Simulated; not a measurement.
```sh
dft run in.yaml --threads 2 --pin off --events-out ev --progress --plain --max-ram 4352MiB
```

```yaml
crystal:
  periodic: [false, false, false]
  atoms:
    - {symbol: Al, position_ang: [-1.296645, 0.225789, -0.075640]}
    - {symbol: C, position_ang: [0.228149, 1.321233, 0.615594]}
    - {symbol: Al, position_ang: [0.460838, -1.700944, 0.036344]}
    - {symbol: H, position_ang: [-0.501549, -0.753095, -1.250715]}
    - {symbol: H, position_ang: [-0.074777, 1.772037, 1.564945]}
    - {symbol: H, position_ang: [0.421958, 2.128857, -0.096077]}
    - {symbol: H, position_ang: [1.191105, 0.828657, 0.797773]}
    - {symbol: H, position_ang: [-1.135065, -1.207759, 0.867846]}
basis:
  gaussian: {orbitals: def2-TZVPP}
magnetization: {spin_polarized: true, initial_magnetization: 1}
hamiltonian: {xc: r2scan, dispersion: d4}
```

What structure does this define?

The molecule is CH₅Al₂. This geometry has Cs symmetry. It is an open-shell species. Coordination: 1 Al trigonal pyramidal; 1 C tetrahedral; 1 Al bent.

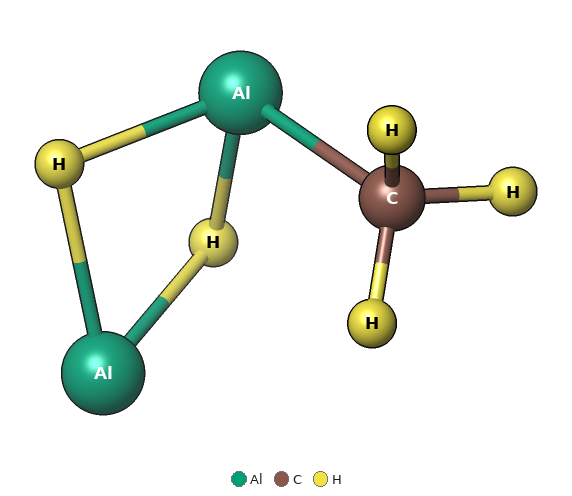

Run time: the r2SCAN-D4/def2-TZVPP run behind this (8 atoms in its input) needed 11 s on 2 threads of Arm Neoverse V2. The host was shared, so the time is rough. The program was a development build.
